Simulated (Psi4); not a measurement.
## Run report: PH, excited-state calculation

System: PH, multiplicity 3.
Method: TDDFT (PBE)/3-21G, UKS (Psi4 1.11).

The geometry was optimised with PBE/3-21G.

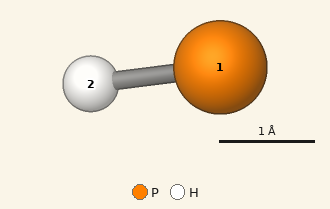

Figure 1. The input geometry (ball-and-stick view, seen at a tilt; atoms are numbered from 1 in the order of the input). Bond lengths as drawn: H–P 1.48 Å.

The input (calc.in):
```python
memory 1.6 GB

molecule m {
  0 3
  P      0.000000     0.000000    -0.016137
  H      0.000000     0.000000     1.460599
  units angstrom
  symmetry c1
}

set globals {
  basis 3-21G
  reference uks
  save_jk true
}

from psi4.driver.procrouting.response.scf_response import tdscf_excitations
e_tot, wfn = energy('pbe', return_wfn=True)
states = tdscf_excitations(wfn, states=4, tda=False)
print_variables()
```

Run as:
```bash
psi4 -i calc.in -o calc.out -n 1
```

Output:
```
Psi4 1.11 release

   => Loading Basis Set <=

    Name: 3-21G
    Role: ORBITAL
    Keyword: BASIS

         ---------------------------------------------------------
                                   SCF
                              UKS Reference
                        1 Threads,   1525 MiB Core
         ---------------------------------------------------------

  ==> Geometry <==

    Molecular point group: c1
    Full point group: C_inf_v

    Geometry (in Angstrom), charge = 0, multiplicity = 3:

       Center              X                  Y                   Z               Mass
    ------------   -----------------  -----------------  -----------------  -----------------
         P            0.000000000000     0.000000000000    -0.046535886583    30.973761998420
         H            0.000000000000     0.000000000000     1.430200113417     1.007825032230

  Running in c1 symmetry.

  Rotational constants: A = ************  B =      7.91975  C =      7.91975 [cm^-1]
  Rotational constants: A = ************  B = 237428.24799  C = 237428.24799 [MHz]
  Nuclear repulsion =    5.375136896540750

  Charge       = 0
  Multiplicity = 3
  Electrons    = 16
  Nalpha       = 9
  Nbeta        = 7

  ==> Algorithm <==

  SCF Algorithm Type is DF.
  DIIS enabled.
  MOM disabled.
  Fractional occupation disabled.
  Guess Type is SAD.
  Energy threshold   = 1.00e-06
  Density threshold  = 1.00e-06
  Integral threshold = 1.00e-12

  ==> Primary Basis <==

  Basis Set: 3-21G
    Blend: 3-21G
    Number of shells: 9
    Number of basis functions: 15
    Number of Cartesian functions: 15
    Spherical Harmonics?: false
    Max angular momentum: 1

  ==> DFT Potential <==

   => LibXC <=

    Version 7.1.2

   => Composite Functional: PBE <=

    PBE GGA Exchange-Correlation Functional

    Deriv               =              1
    GGA                 =           TRUE
    Meta                =          FALSE

    Exchange Hybrid     =          FALSE
    MP2 Hybrid          =          FALSE

   => Exchange Functionals <=

    1.0000     XC_GGA_X_PBE

   => Correlation Functionals <=

    1.0000     XC_GGA_C_PBE

   => LibXC Density Thresholds  <==

    XC_GGA_C_PBE:  1.00E-12
    XC_GGA_X_PBE:  1.00E-15

   => Molecular Quadrature <=

    Radial Scheme          =       TREUTLER
    Pruning Scheme         =           NONE
    Nuclear Scheme         =       TREUTLER

    Blocking Scheme        =         OCTREE
    BS radius alpha        =              1
    Pruning alpha          =              1
    Radial Points          =             75
    Spherical Points       =            302
    Total Points           =          42631
    Total Blocks           =            382
    Max Points             =            256
    Max Functions          =             15
    Weights Tolerance      =       1.00E-15

   => Loading Basis Set <=

    Name: (3-21G AUX)
    Role: JKFIT
    Keyword: DF_BASIS_SCF

  ==> Integral Setup <==

  DFHelper Memory: AOs need 0.001 GiB; user supplied 1.101 GiB.
  SCF_SUBTYPE=INCORE selected. In-core MEM_DF algorithm will be used.
  Using in-core AOs.

  ==> MemDFJK: Density-Fitted J/K Matrices <==

    J tasked:                   Yes
    K tasked:                    No
    wK tasked:                   No
    Memory [MiB]:              1127
    Algorithm:                 Core
    Schwarz Cutoff:           1E-12
    Mask sparsity (%):       0.0000
    Fitting Condition:        1E-10

   => Auxiliary Basis Set <=

  Basis Set: (3-21G AUX)
    Blend: DEF2-UNIVERSAL-JKFIT
    Number of shells: 44
    Number of basis functions: 175
    Number of Cartesian functions: 175
    Spherical Harmonics?: false
    Max angular momentum: 4

  Cached 100.0% of DFT collocation blocks in 0.017 [GiB].

  Minimum eigenvalue in the overlap matrix is 7.5569534400E-02.
  Reciprocal condition number of the overlap matrix is 2.6854949653E-02.
    Using symmetric orthogonalization.

  ==> Pre-Iterations <==

  SCF Guess: Superposition of Atomic Densities via on-the-fly atomic UHF (no occupation information).

   -------------------------
    Irrep   Nso     Nmo
   -------------------------
     A         15      15
   -------------------------
    Total      15      15
   -------------------------

  ==> Iterations <==

                           Total Energy        Delta E     RMS |[F,P]|

   @DF-UKS iter SAD:  -339.67170604830773   -3.39672e+02   0.00000e+00
   @DF-UKS iter   1:  -339.94960053978212   -2.77894e-01   1.04818e-02 ADIIS/DIIS
   @DF-UKS iter   2:  -339.95382595550723   -4.22542e-03   8.72844e-03 ADIIS/DIIS
   @DF-UKS iter   3:  -339.96678727730506   -1.29613e-02   1.23990e-03 ADIIS/DIIS
   @DF-UKS iter   4:  -339.96717026825769   -3.82991e-04   1.30820e-04 ADIIS/DIIS
   @DF-UKS iter   5:  -339.96717655938477   -6.29113e-06   2.44497e-05 DIIS
   @DF-UKS iter   6:  -339.96717683784948   -2.78465e-07   3.11867e-06 DIIS
   @DF-UKS iter   7:  -339.96717684316576   -5.31628e-09   2.28796e-07 DIIS
  Energy and wave function converged.

  ==> Post-Iterations <==

   Electrons on quadrature grid:
      Nalpha   =    8.9999999764 ; deviation = -2.360e-08
      Nbeta    =    6.9999999742 ; deviation = -2.576e-08
      Ntotal   =   15.9999999506 ; deviation = -4.936e-08

   @Spin Contamination Metric:   3.072309599E-03
   @S^2 Expected:                2.000000000E+00
   @S^2 Observed:                2.003072310E+00
   @S   Expected:                1.000000000E+00
   @S   Observed:                1.000000000E+00

    Orbital Energies [Eh]
    ---------------------

    Alpha Occupied:

       1A    -75.788077     2A     -6.284171     3A     -4.507916
       4A     -4.507916     5A     -4.502903     6A     -0.566214
       7A     -0.307978     8A     -0.224452     9A     -0.224452

    Alpha Virtual:

      10A      0.018964    11A      0.338470    12A      0.390280
      13A      0.390280    14A      0.397314    15A      0.919190

    Beta Occupied:

       1A    -75.781007     2A     -6.276065     3A     -4.497888
       4A     -4.495102     5A     -4.495102     6A     -0.512491
       7A     -0.282661

    Beta Virtual:

       8A     -0.143481     9A     -0.143481    10A      0.040726
      11A      0.388079    12A      0.418479    13A      0.444142
      14A      0.444142    15A      0.917113

    Final Occupation by Irrep:
              A
    DOCC [     7 ]
    SOCC [     2 ]
    NA   [     9 ]
    NB   [     7 ]

  @DF-UKS Final Energy:  -339.96717684316576

   => Energetics <=

    Nuclear Repulsion Energy =              5.3751368965407496
    One-Electron Energy =                -480.9120599847412336
    Two-Electron Energy =                 158.8909942620665561
    DFT Exchange-Correlation Energy =     -23.3212480170318237
    Empirical Dispersion Energy =           0.0000000000000000
    VV10 Nonlocal Energy =                  0.0000000000000000
    Total Energy =                       -339.9671768431657597

  UHF NO Occupations:
  HONO-2 :    7  A 1.9985015
  HONO-1 :    8  A 1.0000000
  HONO-0 :    9  A 1.0000000
  LUNO+0 :   10  A 0.0014985
  LUNO+1 :   11  A 0.0000384
  LUNO+2 :   12  A 0.0000002
  LUNO+3 :   13  A 0.0000002

Computation Completed

Properties will be evaluated at   0.000000,   0.000000,   0.000000 [a0]

Properties computed using the SCF density matrix

 Multipole Moments:

 ------------------------------------------------------------------------------------
     Multipole            Electronic (a.u.)      Nuclear  (a.u.)        Total (a.u.)
 ------------------------------------------------------------------------------------

 L = 1.  Multiply by 2.5417464519 to convert [e a0] to [Debye]
 Dipole X            :         -0.0000000            0.0000000           -0.0000000
 Dipole Y            :         -0.0000000            0.0000000           -0.0000000
 Dipole Z            :         -1.0696669            1.3835853            0.3139184
 Magnitude           :                                                    0.3139184

 ------------------------------------------------------------------------------------

	total time  =          1 seconds =       0.02 minutes

******************************************************************************************
**********                               WARNING                                **********
**********       The names of excited state variables changed between 1.5       **********
**********     and 1.6. For a quick solution, remove the symmetry specifier     **********
**********   from the variable name. For full details, see 'Notes on Psivars'   **********
**********                        in the documentation.                         **********
******************************************************************************************

         ---------------------------------------------------------
                         TDSCF excitation energies
         ---------------------------------------------------------

  ==> Options <==

     Residual threshold  : 1.0000e-04
     Initial guess       : denominators
     Reference           : UHF
     Solver type         : RPA (Hamiltonian)

  ==> Requested Excitations <==

      4 singlet states with A symmetry

  ==> Seeking the lowest 4 singlet states with A symmetry

                        Generalized Hamiltonian Solver

  ==> Options <==

    Max number of iterations        = 60
    Eigenvector tolerance           = 1.0000e-04
    Max number of expansion vectors = 800

  => Iterations <=
                              Max[D[value]]     Max[|R|]   # vectors
  HamiltonianSolver iter   1:   2.42200e-01  3.87056e-02     16
  HamiltonianSolver iter   2:   8.32805e-04  3.85791e-03     20
  HamiltonianSolver iter   3:   2.03894e-06  6.94964e-04     28
  HamiltonianSolver iter   4:   3.33954e-08  1.35347e-05     36      Converged

******************************************************************************************
**********                               WARNING                                **********
**********  Length-gauge rotatory strengths are **NOT** gauge-origin invariant  **********
******************************************************************************************

                                    Excitation Energy         Total Energy        Oscillator Strength             Rotatory Strength
     #   Sym: GS->ES (Trans)        au              eV              au          au (length)    au (velocity)    au (length)    au (velocity)
    ---- -------------------- --------------- --------------- --------------- --------------- --------------- --------------- ---------------
     1        A->A (1 A)       0.14186         3.86023        -339.82532       0.0221          0.0536          0.0000          0.0000
     2        A->A (1 A)       0.14186         3.86023        -339.82532       0.0221          0.0536          0.0000          0.0000
     3        A->A (1 A)       0.24203         6.58599        -339.72515       0.0002          0.0001          0.0000          0.0000
     4        A->A (1 A)       0.24203         6.58599        -339.72515       0.0002          0.0001         -0.0000         -0.0000

Contributing excitations and de-excitations
Only contributions with abs(coeff) > 1.00e-01 will be printed:

Excited State    1 (1 A):   0.14186 au   321.18 nm f = 0.0221
Alpha orbitals:
  Sums of squares: Xssq =  7.621929e-04; Yssq =  3.193306e-04; Xssq - Yssq =  4.428623e-04
Beta orbitals:
  Sums of squares: Xssq =  1.000298e+00; Yssq =  7.405324e-04; Xssq - Yssq =  9.995571e-01
      7a (b) ->   8a (b)    0.998567 (99.714%)

Excited State    2 (1 A):   0.14186 au   321.18 nm f = 0.0221
Alpha orbitals:
  Sums of squares: Xssq =  7.621929e-04; Yssq =  3.193306e-04; Xssq - Yssq =  4.428623e-04
Beta orbitals:
  Sums of squares: Xssq =  1.000298e+00; Yssq =  7.405324e-04; Xssq - Yssq =  9.995571e-01
      7a (b) ->   9a (b)    0.998567 (99.714%)

Excited State    3 (1 A):   0.24203 au   188.25 nm f = 0.0002
Alpha orbitals:
  Sums of squares: Xssq =  9.848877e-01; Yssq =  1.123573e-05; Xssq - Yssq =  9.848765e-01
      9a (a) ->  10a (a)   -0.992195 (98.445%)
Beta orbitals:
  Sums of squares: Xssq =  1.586038e-02; Yssq =  7.368810e-04; Xssq - Yssq =  1.512350e-02
      6a (b) ->   9a (b)    0.124315 ( 1.545%)

Excited State    4 (1 A):   0.24203 au   188.25 nm f = 0.0002
Alpha orbitals:
  Sums of squares: Xssq =  9.848877e-01; Yssq =  1.123573e-05; Xssq - Yssq =  9.848765e-01
      8a (a) ->  10a (a)   -0.992195 (98.445%)
Beta orbitals:
  Sums of squares: Xssq =  1.586038e-02; Yssq =  7.368810e-04; Xssq - Yssq =  1.512350e-02
      6a (b) ->   8a (b)    0.124315 ( 1.545%)

******************************************************************************************
**********                               WARNING                                **********
**********       The names of excited state variables changed between 1.5       **********
**********     and 1.6. For a quick solution, remove the symmetry specifier     **********
**********   from the variable name. For full details, see 'Notes on Psivars'   **********
**********                        in the documentation.                         **********
******************************************************************************************

  Variable Map:
  ----------------------------------------------------------------------------
  "CURRENT ENERGY"              =>    -339.967176843166
  "CURRENT REFERENCE ENERGY"    =>    -339.967176843166
  "DD SOLVATION ENERGY"         =>       0.000000000000
  "DFT FUNCTIONAL TOTAL ENERGY" =>    -339.967176843166
  "DFT TOTAL ENERGY"            =>    -339.967176843166
  "DFT VV10 ENERGY"             =>       0.000000000000
  "DFT XC ENERGY"               =>     -23.321248017032
  "GRID ELECTRONS ALPHA"        =>       8.999999976405
  "GRID ELECTRONS BETA"         =>       6.999999974236
  "GRID ELECTRONS TOTAL"        =>      15.999999950641
  "NUCLEAR REPULSION ENERGY"    =>       5.375136896541
  "ONE-ELECTRON ENERGY"         =>    -480.912059984741
  "PCM POLARIZATION ENERGY"     =>       0.000000000000
  "PE ENERGY"                   =>       0.000000000000
  "SCF ITERATION ENERGY"        =>    -339.967176843166
  "SCF ITERATIONS"              =>       7.000000000000
  "SCF TOTAL ENERGY"            =>    -339.967176843166
  "TWO-ELECTRON ENERGY"         =>     158.890994262067
  "XC GRID RADIAL POINTS"       =>      75.000000000000
  "XC GRID SPHERICAL POINTS"    =>     302.000000000000
  "XC GRID TOTAL POINTS"        =>   42631.000000000000

  Array Variable Map:
  ----------------------------------------------------------------------------
  "CURRENT DIPOLE"              =>      -0.000000000000 ... 0.313918424439 1 by 3
  "SCF DIPOLE"                  =>      -0.000000000000 ... 0.313918424439 1 by 3
  "SCF TOTAL ENERGIES"          =>    -339.671706048308 ... -339.967176843166 1 by 8

    Psi4 run time: 0:00:04.67
```

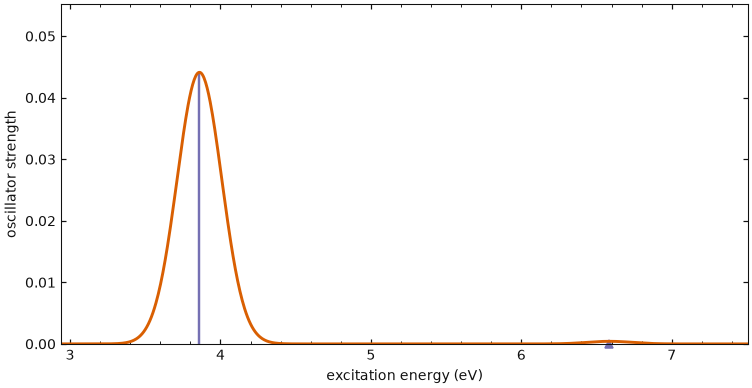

Figure 2. Computed excitations as sticks (degenerate states added up, dark ones marked on the axis), with a Gaussian envelope of 0.35 eV full width at half maximum, scaled to the tallest. Of the 4 states the lowest lies at 3.86 eV (f = 0.022); the strongest line is at 3.86 eV, or 321 nm (f = 0.044, summed over 2 states that lie within 0.004 eV).

Summary:

| quantity | value |
| --- | --- |
| outcome | converged |
| total energy | −339.967177 hartree |
| basis functions | 15 |
| ⟨S²⟩ | 2.003 |
| dipole moment | 0.80 D |
| lowest excitation | 3.86 eV |
| hardware | 1 thread of Intel Xeon @ 2.50GHz (Skylake/Cascade Lake), 12 GiB of memory available, shared host |
| wall time | 6.6 s |
| peak memory | 0.21 GiB |
